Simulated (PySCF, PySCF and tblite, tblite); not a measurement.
# C5H7NO2: a path driven as rotation about a bond, and NMR exchange

How fast is rotation about a bond in C5H7NO2 (`C#CC(=O)N(C)OC`), and when do the exchanging lines merge?

Computed with tblite 0.8.0 (tight binding) and PySCF 2.14.0 (DFT, with response routines of our own); each step states its level. Atoms count from 0 throughout.

## 1. The starting structure

15 atoms, charge 0, multiplicity 1; geometry from: force field or distance geometry start.

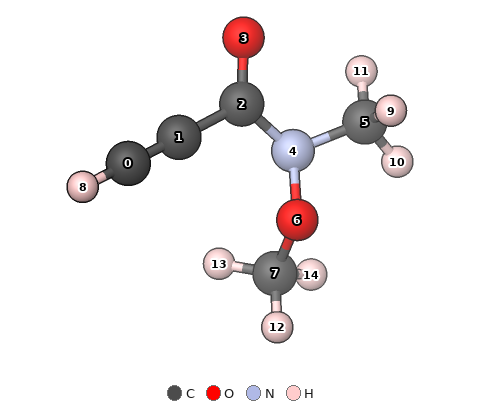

The starting geometry (carbon dark grey, oxygen red, nitrogen light blue, hydrogen pink), atoms numbered.

## 2. GFN2-xTB relaxation, start minimum

The job: settings as JSON, then the geometry in Å.

```
{"job": {"xc": "GFN2-xTB", "basis": "xTB", "kind": "relax"}, "charge": 0, "multiplicity": 1}
C     -0.876200     2.837300     0.512600
C     -0.054500     2.020500     0.243400
C      0.977400     1.026500    -0.057600
O      2.131300     1.417100    -0.159700
N      0.556800    -0.284200    -0.283800
C      1.536600    -1.331100    -0.124000
O     -0.649100    -0.633700     0.371100
C     -1.636900    -0.900700    -0.608900
H     -1.614300     3.571300     0.749700
H      1.823500    -1.392600     0.937800
H      1.113600    -2.286200    -0.446500
H      2.426000    -1.107700    -0.717000
H     -2.582000    -1.150000    -0.090400
H     -1.806900    -0.027200    -1.246000
H     -1.349900    -1.751400    -1.227000
```

Launch:

```bash
> OMP_NUM_THREADS=1 python ens_run.py task.json out
```

The driver reads the study from task.json and runs its stages one after another.

What it wrote:

```text
step      E/eV     max force
  0    -685.81344    1.964
  1    -685.78728    4.546
  2    -685.89146    0.693
  3    -685.91150    0.629
  4    -685.93439    0.797
  5    -685.95062    0.249
  6    -685.96025    0.227
  7    -685.97008    0.327
  8    -685.97728    0.266
  9    -685.98368    0.172
 10    -685.98816    0.154
 11    -685.99117    0.125
 12    -685.99367    0.121
 13    -685.99652    0.188
 14    -685.99931    0.186
 15    -686.00156    0.113
 16    -686.00349    0.111
 17    -686.00560    0.130
 18    -686.00805    0.151
 19    -686.01068    0.161
 20    -686.01330    0.128
 21    -686.01596    0.111
 22    -686.01857    0.125
 23    -686.02049    0.110
 24    -686.02162    0.077
 25    -686.02249    0.079
 26    -686.02335    0.080
 27    -686.02415    0.083
 28    -686.02476    0.060
 29    -686.02525    0.056
 30    -686.02581    0.062
 31    -686.02646    0.070
 32    -686.02703    0.068
 33    -686.02740    0.057
 34    -686.02766    0.050
 35    -686.02790    0.050
 36    -686.02811    0.038
 37    -686.02828    0.030
 38    -686.02841    0.031
 39    -686.02858    0.034
 40    -686.02881    0.041
 41    -686.02909    0.047
 42    -686.02945    0.049
 43    -686.03000    0.061
 44    -686.03089    0.082
 45    -686.03206    0.105
 46    -686.03326    0.104
 47    -686.03451    0.082
 48    -686.03578    0.086
 49    -686.03696    0.094
 50    -686.03781    0.124
 51    -686.03816    0.072
 52    -686.03874    0.055
 53    -686.03906    0.052
 54    -686.03942    0.036
 55    -686.03965    0.042
 56    -686.03981    0.038
 57    -686.03990    0.023
 58    -686.03997    0.017
 59    -686.04002    0.014
 60    -686.04005    0.018
 61    -686.04009    0.020
 62    -686.04016    0.018
 63    -686.04030    0.028
 64    -686.04046    0.031
 65    -686.04062    0.053
 66    -686.04070    0.121
 67    -686.04086    0.036
 68    -686.04099    0.051
 69    -686.04118    0.069
 70    -686.04136    0.052
 71    -686.04158    0.043
 72    -686.04180    0.041
 73    -686.04204    0.056
 74    -686.04223    0.040
 75    -686.04233    0.024
 76    -686.04235    0.038
 77    -686.04243    0.018
 78    -686.04246    0.012
 79    -686.04250    0.013
 80    -686.04253    0.013
 81    -686.04257    0.014
 82    -686.04260    0.014
 83    -686.04264    0.014
 84    -686.04268    0.016
 85    -686.04271    0.015
 86    -686.04273    0.014
 87    -686.04276    0.013
 88    -686.04280    0.015
 89    -686.04283    0.016
 90    -686.04286    0.015
 91    -686.04289    0.014
 92    -686.04293    0.018
 93    -686.04298    0.017
 94    -686.04303    0.012
 95    -686.04305    0.010
 96    -686.04307    0.009
 97    -686.04308    0.011
 98    -686.04309    0.008
 99    -686.04309    0.005
100    -686.04310    0.004
101    -686.04310    0.004
102    -686.04310    0.004
103    -686.04310    0.003
104    -686.04311    0.003
105    -686.04311    0.005
106    -686.04311    0.004
107    -686.04311    0.005
108    -686.04312    0.007
109    -686.04312    0.008
110    -686.04313    0.007
111    -686.04313    0.008
112    -686.04314    0.008
113    -686.04315    0.010
114    -686.04316    0.009
115    -686.04317    0.008
116    -686.04318    0.006
117    -686.04319    0.008
118    -686.04319    0.008
119    -686.04320    0.006
120    -686.04320    0.006
121    -686.04320    0.005
122    -686.04321    0.005
123    -686.04321    0.004
124    -686.04321    0.003
125    -686.04321    0.002
```

Relaxing gained 0.230 eV and moved the atoms by 0.28 Å on average (rms).

## 3. Relaxed scan, rotation

The job: settings as JSON, then the geometry in Å.

```
{"job": {"xc": "GFN2-xTB", "basis": "xTB", "coordinate": [["t", [1, 2, 4, 5], 0.25], ["t", [1, 2, 4, 6], 0.25], ["t", [3, 2, 4, 5], 0.25], ["t", [3, 2, 4, 6], 0.25]], "kind": "drive"}, "charge": 0, "multiplicity": 1}
C     -0.945242     2.792079     0.387010
C     -0.108227     1.956541     0.187105
C      0.962556     1.027780    -0.087240
O      2.071816     1.369291    -0.442640
N      0.609453    -0.273891     0.071222
C      1.538667    -1.358442    -0.106964
O     -0.662139    -0.609860     0.532240
C     -1.590286    -0.837303    -0.515058
H     -1.690379     3.508450     0.573530
H      1.620456    -1.935106     0.815862
H      1.217021    -2.016210    -0.917773
H      2.502022    -0.918343    -0.356358
H     -2.525225    -1.072887    -0.012636
H     -1.716746     0.056611    -1.131997
H     -1.288162    -1.680721    -1.142631
```

What it wrote:

```text
point  coordinate     E/eV
  0     13.900     -685.99264
  1     28.200     -685.85392
  2     43.100     -685.66466
  3     58.400     -685.48317
  4     74.000     -685.35305
  5     89.500     -685.29191
  6    105.100     -685.29177
  7    121.100     -685.38900
  8    136.700     -685.62102
  9    151.100     -685.81272
 10    165.400     -685.91444
 11    179.700     -685.94497
```

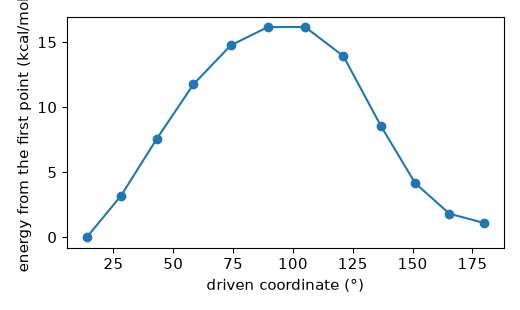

Energy along the scan.

## 4. Nudged elastic band, leg 1

Changed since step 3:

```diff
@@ -1,2 +1,2 @@
-{"job": {"xc": "GFN2-xTB", "basis": "xTB", "coordinate": [["t", [1, 2, 4, 5], 0.25], ["t", [1, 2, 4, 6], 0.25], ["t", [3, 2, 4, 5], 0.25], ["t", [3, 2, 4, 6], 0.25]], "kind": "drive"}, "charge": 0, "multiplicity": 1}
+{"job": {"xc": "GFN2-xTB", "basis": "xTB", "kind": "neb"}, "charge": 0, "multiplicity": 1}
 C     -0.945242     2.792079     0.387010
```

What it wrote:

```text
image   E - E0 / eV
  0       0.0000
  1       0.2174
  2       0.6151
  3       0.7451
  4       0.4259
  5       0.1704
  6       0.0937
```

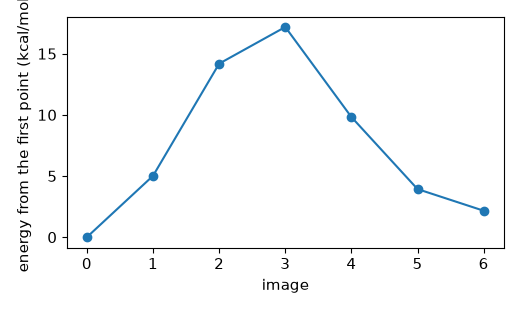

Energy along the band.

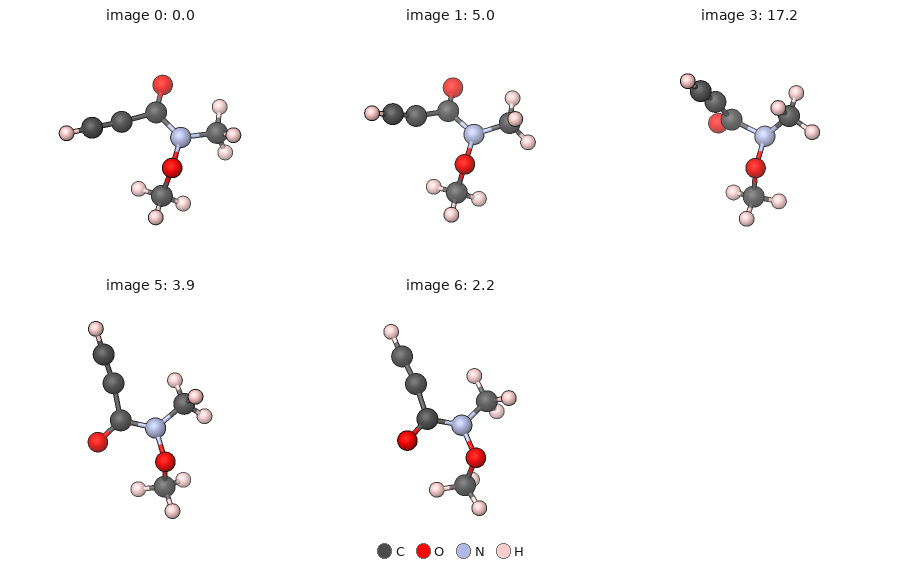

Images along the band, with energies in kcal/mol.

## 5. Saddle search, leg 1

The job: settings as JSON, then the geometry in Å.

```
{"job": {"xc": "GFN2-xTB", "basis": "xTB", "kind": "saddle"}, "charge": 0, "multiplicity": 1}
C      0.234680     2.551425     1.486415
C      0.406408     1.873740     0.508991
C      0.416662     1.009410    -0.641215
O      0.311785     1.393158    -1.772115
N      0.447403    -0.405845    -0.350150
C      1.356977    -0.819543     0.692422
O     -0.904385    -0.730133     0.024483
C     -1.636868    -1.211604    -1.076852
H      0.104140     3.158955     2.334030
H      1.177280    -0.321741     1.651392
H      1.244773    -1.894833     0.819652
H      2.367385    -0.602166     0.349070
H     -2.628452    -1.419149    -0.678407
H     -1.705205    -0.457277    -1.866180
H     -1.192583    -2.124398    -1.481534
```

What it wrote:

```text
step      E/eV     max force
  0    -685.29816   0.0451
  1    -685.29250   0.1784
  2    -685.29615   0.0585
  3    -685.29441   0.0530
  4    -685.29133   0.0878
  5    -685.28875   0.1832
  6    -685.29058   0.0562
  7    -685.28947   0.0604
  8    -685.28850   0.0627
  9    -685.28771   0.0653
 10    -685.28706   0.0781
 11    -685.28674   0.0501
 12    -685.28670   0.0348
 13    -685.28670   0.0014
lowest wavenumbers (cm-1): -81.8 58.8 108.8 132.7 164.4 179.0
```

Point group C1; 1 imaginary mode, 82i cm⁻¹, carried by O3, C5, C7, C0. Steps downhill from it reached both ends.

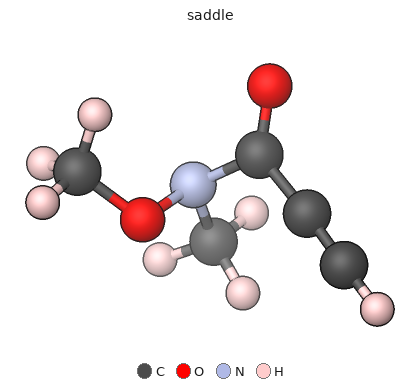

The saddle point.

## 6. Saddle search, other pyramid

The job: settings as JSON, then the geometry in Å.

```
{"job": {"xc": "GFN2-xTB", "basis": "xTB", "kind": "saddle"}, "charge": 0, "multiplicity": 1}
C      0.165931     2.534353     1.516677
C      0.328756     1.894045     0.513006
C      0.492583     1.066491    -0.652558
O      0.634279     1.480059    -1.766927
N      0.419427    -0.359491    -0.394128
C     -0.561184    -1.056779    -1.196996
O      1.732384    -0.876182    -0.670176
C      2.406028    -1.164589     0.533456
H      0.026790     3.114360     2.382163
H     -0.376575    -0.967034    -2.273620
H     -0.536598    -2.107660    -0.913727
H     -1.538398    -0.641573    -0.956011
H      3.377550    -1.547952     0.227338
H      2.536138    -0.264594     1.140904
H      1.869899    -1.919586     1.114627
```

What it wrote:

```text
step      E/eV     max force
  0    -685.22141   0.7691
  1    -685.26487   0.1778
  2    -685.26516   0.1352
  3    -685.26574   0.1228
  4    -685.26618   0.0453
  5    -685.26612   0.0468
  6    -685.26637   0.0210
  7    -685.26641   0.0067
  8    -685.26642   0.0059
  9    -685.26642   0.0017
lowest wavenumbers (cm-1): -92.4 50.1 114.3 139.8 176.9 187.0
```

Point group C1; 1 imaginary mode, 92i cm⁻¹, carried by O3, C5, C0, C7. Steps downhill from it reached both ends.

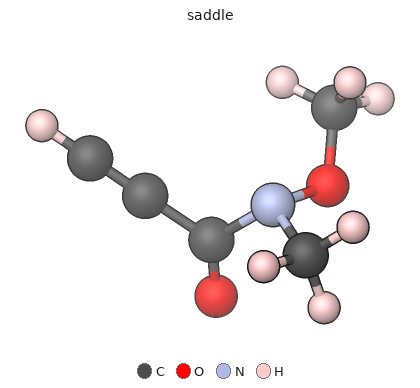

The saddle point.

## 7. Shieldings, start: PBE0/pcSseg-1 in cyclohexane

The job: settings as JSON, then the geometry in Å.

```
{"job": {"kind": "nmr", "xc": "PBE0", "basis": "pcSseg-1", "solvent": "cyclohexane", "pop": false}, "charge": 0, "multiplicity": 1}
C     -0.945242     2.792079     0.387010
C     -0.108227     1.956541     0.187105
C      0.962556     1.027780    -0.087240
O      2.071816     1.369291    -0.442640
N      0.609453    -0.273891     0.071222
C      1.538667    -1.358442    -0.106964
O     -0.662139    -0.609860     0.532240
C     -1.590286    -0.837303    -0.515058
H     -1.690379     3.508450     0.573530
H      1.620456    -1.935106     0.815862
H      1.217021    -2.016210    -0.917773
H      2.502022    -0.918343    -0.356358
H     -2.525225    -1.072887    -0.012636
H     -1.716746     0.056611    -1.131997
H     -1.288162    -1.680721    -1.142631
```

What it wrote:

```text
coarse grid: 13008 points
cycle   1  E = -399.0623686417  dE =  1.363e+00  |g| = 9.788e-01  |ddm| = 3.613e+00
cycle   2  E = -398.3691553149  dE =  6.932e-01  |g| = 2.120e+00  |ddm| = 3.101e+00
cycle   3  E = -399.2362677055  dE = -8.671e-01  |g| = 2.219e-01  |ddm| = 2.405e+00
cycle   4  E = -399.2447576705  dE = -8.490e-03  |g| = 1.220e-01  |ddm| = 2.920e-01
cycle   5  E = -399.2473456799  dE = -2.588e-03  |g| = 3.199e-02  |ddm| = 1.029e-01
cycle   6  E = -399.2475388521  dE = -1.932e-04  |g| = 6.980e-03  |ddm| = 2.719e-02
cycle   7  E = -399.2475466841  dE = -7.832e-06  |g| = 3.200e-03  |ddm| = 5.846e-03
cycle   8  E = -399.2475487474  dE = -2.063e-06  |g| = 1.214e-03  |ddm| = 2.857e-03
final grid: 127056 points
cycle   9  E = -399.3152547580  dE = -1.316e-05  |g| = 1.455e-02  |ddm| = 4.468e-02
cycle  10  E = -399.3151571304  dE =  9.763e-05  |g| = 2.721e-02  |ddm| = 3.231e-02
cycle  11  E = -399.3152927504  dE = -1.356e-04  |g| = 3.535e-03  |ddm| = 2.319e-02
cycle  12  E = -399.3152951857  dE = -2.435e-06  |g| = 4.888e-04  |ddm| = 2.626e-03
cycle  13  E = -399.3152952282  dE = -4.251e-08  |g| = 1.611e-04  |ddm| = 4.635e-04
cycle  14  E = -399.3152952327  dE = -4.500e-09  |g| = 7.718e-05  |ddm| = 1.479e-04
cycle  15  E = -399.3152952340  dE = -1.260e-09  |g| = 2.559e-05  |ddm| = 6.150e-05
cycle  16  E = -399.3152952341  dE = -1.461e-10  |g| = 6.369e-06  |ddm| = 2.459e-05
converged SCF energy = -399.3152952341

GIAO shielding tensors (ppm)
atom      isotropic    diamagn.    paramagn.     s11        s22        s33       span
  0 C       99.548     257.837    -158.288     34.644     38.332    225.670    191.026
  1 C      107.604     255.016    -147.412      6.059     20.922    295.831    289.773
  2 C       32.643     244.597    -211.955    -47.714     62.822     82.821    130.535
  3 O      -59.930     400.511    -460.441   -359.467   -141.932    321.609    681.076
  4 N       44.213     329.648    -285.435    -32.418     71.376     93.680    126.098
  5 C      157.411     244.632     -87.221    132.159    154.869    185.204     53.046
  6 O      195.290     393.447    -198.158     77.011    152.853    356.005    278.993
  7 C      124.843     246.415    -121.572     87.442    105.020    182.065     94.623
  8 H       29.037      33.210      -4.173     24.386     25.030     37.696     13.311
  9 H       28.985      28.515       0.470     24.081     26.984     35.889     11.807
 10 H       28.645      29.157      -0.511     23.347     27.796     34.794     11.447
 11 H       27.169      29.130      -1.962     21.999     27.418     32.089     10.090
 12 H       27.840      29.311      -1.472     24.655     24.814     34.051      9.396
 13 H       27.824      30.432      -2.608     23.265     27.852     32.355      9.090
 14 H       27.695      30.153      -2.458     23.511     26.328     33.246      9.735
```

It took 21 s on 1 thread of Intel Xeon Platinum 8488C, shared host; peak memory 0.86 GiB.

In short: HOMO -7.35 eV, LUMO -0.96 eV; dipole 4.31 D.

## 8. Shieldings, saddle of leg 1: PBE0/pcSseg-1 in cyclohexane

The job: settings as JSON, then the geometry in Å.

```
{"job": {"kind": "nmr", "xc": "PBE0", "basis": "pcSseg-1", "solvent": "cyclohexane", "pop": false}, "charge": 0, "multiplicity": 1}
C      0.165931     2.534353     1.516677
C      0.328756     1.894045     0.513006
C      0.492583     1.066491    -0.652558
O      0.634279     1.480059    -1.766927
N      0.419427    -0.359491    -0.394128
C      1.340379    -0.825131     0.619498
O     -0.933096    -0.614051     0.021694
C     -1.653507    -1.237266    -1.016725
H      0.026790     3.114360     2.382163
H      1.184934    -0.346380     1.593093
H      1.206701    -1.900723     0.721608
H      2.349440    -0.619560     0.266009
H     -2.652581    -1.390940    -0.613280
H     -1.704686    -0.598679    -1.903009
H     -1.205351    -2.197088    -1.287121
```

What it wrote:

```text
coarse grid: 13008 points
cycle   1  E = -399.0581265982  dE =  1.231e+00  |g| = 9.155e-01  |ddm| = 3.605e+00
cycle   2  E = -398.6120574049  dE =  4.461e-01  |g| = 1.801e+00  |ddm| = 2.283e+00
cycle   3  E = -399.2114189170  dE = -5.994e-01  |g| = 1.933e-01  |ddm| = 1.728e+00
cycle   4  E = -399.2180149165  dE = -6.596e-03  |g| = 1.010e-01  |ddm| = 2.695e-01
cycle   5  E = -399.2197672716  dE = -1.752e-03  |g| = 3.237e-02  |ddm| = 9.086e-02
cycle   6  E = -399.2199593840  dE = -1.921e-04  |g| = 8.670e-03  |ddm| = 2.516e-02
cycle   7  E = -399.2199728573  dE = -1.347e-05  |g| = 3.827e-03  |ddm| = 7.936e-03
cycle   8  E = -399.2199759492  dE = -3.092e-06  |g| = 1.206e-03  |ddm| = 3.198e-03
final grid: 127056 points
cycle   9  E = -399.2891026866  dE = -1.150e-05  |g| = 1.482e-02  |ddm| = 3.940e-02
cycle  10  E = -399.2890076613  dE =  9.503e-05  |g| = 2.726e-02  |ddm| = 3.026e-02
cycle  11  E = -399.2891425354  dE = -1.349e-04  |g| = 2.888e-03  |ddm| = 2.071e-02
cycle  12  E = -399.2891441346  dE = -1.599e-06  |g| = 5.479e-04  |ddm| = 2.108e-03
cycle  13  E = -399.2891441901  dE = -5.547e-08  |g| = 1.869e-04  |ddm| = 5.438e-04
cycle  14  E = -399.2891441970  dE = -6.923e-09  |g| = 7.103e-05  |ddm| = 1.592e-04
cycle  15  E = -399.2891441980  dE = -1.031e-09  |g| = 2.520e-05  |ddm| = 7.271e-05
cycle  16  E = -399.2891441982  dE = -1.511e-10  |g| = 7.406e-06  |ddm| = 2.478e-05
converged SCF energy = -399.2891441982

GIAO shielding tensors (ppm)
atom      isotropic    diamagn.    paramagn.     s11        s22        s33       span
  0 C       93.720     256.801    -163.081     28.268     38.812    214.082    185.814
  1 C      108.057     263.414    -155.357     13.130     23.285    287.756    274.626
  2 C       12.701     242.310    -229.609    -85.768     50.410     73.461    159.229
  3 O     -274.623     399.284    -673.906   -733.518   -402.532    312.181   1045.699
  4 N       72.600     323.579    -250.979    -37.000     76.573    178.227    215.227
  5 C      146.774     245.534     -98.761    126.196    132.736    181.389     55.193
  6 O      181.430     396.254    -214.824     47.689    130.793    365.809    318.121
  7 C      123.356     243.946    -120.590     89.897     98.357    181.814     91.917
  8 H       28.565      33.412      -4.846     24.147     24.883     36.667     12.520
  9 H       28.773      29.736      -0.963     24.897     28.440     32.982      8.085
 10 H       28.461      29.416      -0.954     24.203     27.389     33.792      9.590
 11 H       29.242      28.782       0.461     25.469     26.373     35.884     10.415
 12 H       27.988      28.766      -0.778     24.227     25.221     34.517     10.289
 13 H       27.982      29.697      -1.716     24.001     26.237     33.707      9.707
 14 H       27.877      29.496      -1.619     23.813     26.085     33.734      9.921
```

Wall time 24 s (1 thread of Intel Xeon Platinum 8488C, shared host); peak memory 0.87 GiB.

This run: HOMO -7.22 eV, LUMO -2.06 eV; dipole 3.06 D.

## 9. Shieldings, end: PBE0/pcSseg-1 in cyclohexane

The job: settings as JSON, then the geometry in Å.

```
{"job": {"kind": "nmr", "xc": "PBE0", "basis": "pcSseg-1", "solvent": "cyclohexane", "pop": false}, "charge": 0, "multiplicity": 1}
C      1.409694     2.779009     0.765925
C      0.631163     1.940688     0.403406
C     -0.417617     1.099007    -0.135357
O     -1.320172     1.548214    -0.809543
N     -0.273312    -0.216290     0.160348
C      0.778406    -0.825411     0.930217
O     -1.249129    -1.116210    -0.274384
C     -1.200347    -1.365240    -1.668475
H      2.115713     3.477742     1.108345
H      0.346192    -1.364354     1.775771
H      1.337843    -1.532848     0.311976
H      1.450085    -0.052279     1.294121
H     -1.964813    -2.119045    -1.840662
H     -1.436005    -0.462492    -2.236261
H     -0.221884    -1.752935    -1.970424
```

What it wrote:

```text
coarse grid: 13008 points
cycle   1  E = -399.0516228202  dE =  1.372e+00  |g| = 9.940e-01  |ddm| = 3.607e+00
cycle   2  E = -398.2821800547  dE =  7.694e-01  |g| = 2.213e+00  |ddm| = 3.378e+00
cycle   3  E = -399.2337447905  dE = -9.516e-01  |g| = 2.042e-01  |ddm| = 2.638e+00
cycle   4  E = -399.2412089672  dE = -7.464e-03  |g| = 1.108e-01  |ddm| = 3.021e-01
cycle   5  E = -399.2434351636  dE = -2.226e-03  |g| = 3.077e-02  |ddm| = 1.107e-01
cycle   6  E = -399.2436083833  dE = -1.732e-04  |g| = 7.369e-03  |ddm| = 3.079e-02
cycle   7  E = -399.2436179573  dE = -9.574e-06  |g| = 2.279e-03  |ddm| = 6.677e-03
final grid: 127056 points
cycle   8  E = -399.3121545356  dE = -3.922e-06  |g| = 1.652e-02  |ddm| = 3.841e-02
cycle   9  E = -399.3120123306  dE =  1.422e-04  |g| = 3.227e-02  |ddm| = 3.994e-02
cycle  10  E = -399.3122035128  dE = -1.912e-04  |g| = 3.610e-03  |ddm| = 2.883e-02
cycle  11  E = -399.3122060895  dE = -2.577e-06  |g| = 4.744e-04  |ddm| = 2.753e-03
cycle  12  E = -399.3122061291  dE = -3.966e-08  |g| = 1.877e-04  |ddm| = 5.329e-04
cycle  13  E = -399.3122061358  dE = -6.642e-09  |g| = 8.857e-05  |ddm| = 1.734e-04
cycle  14  E = -399.3122061375  dE = -1.727e-09  |g| = 2.596e-05  |ddm| = 7.520e-05
cycle  15  E = -399.3122061376  dE = -1.518e-10  |g| = 5.527e-06  |ddm| = 2.667e-05
converged SCF energy = -399.3122061376

GIAO shielding tensors (ppm)
atom      isotropic    diamagn.    paramagn.     s11        s22        s33       span
  0 C       98.286     256.707    -158.421     32.663     40.348    221.846    189.183
  1 C      107.118     259.849    -152.732      2.856     20.584    297.913    295.056
  2 C       34.515     241.470    -206.955    -58.475     76.189     85.829    144.304
  3 O      -71.301     401.241    -472.541   -364.199   -185.962    336.259    700.458
  4 N       52.398     327.759    -275.361    -84.697     80.423    161.468    246.166
  5 C      150.289     244.730     -94.441    129.373    137.899    183.594     54.221
  6 O      188.788     393.095    -204.307     89.278    120.682    356.404    267.126
  7 C      126.930     245.908    -118.979     91.185    106.706    182.898     91.712
  8 H       28.938      32.736      -3.799     24.550     24.767     37.496     12.946
  9 H       28.451      28.658      -0.208     24.377     26.285     34.690     10.314
 10 H       28.317      29.410      -1.093     23.780     27.111     34.059     10.279
 11 H       27.355      29.596      -2.240     22.055     28.492     31.519      9.464
 12 H       27.989      28.103      -0.114     24.455     25.102     34.410      9.956
 13 H       27.013      29.668      -2.655     22.174     26.949     31.916      9.742
 14 H       28.107      29.784      -1.677     24.302     26.508     33.512      9.210
```

It took 23 s on 1 thread of Intel Xeon Platinum 8488C, shared host; peak memory 0.86 GiB.

Key values: HOMO -7.28 eV, LUMO -0.95 eV; dipole 4.60 D.

(Continued in part 2 of 2.)
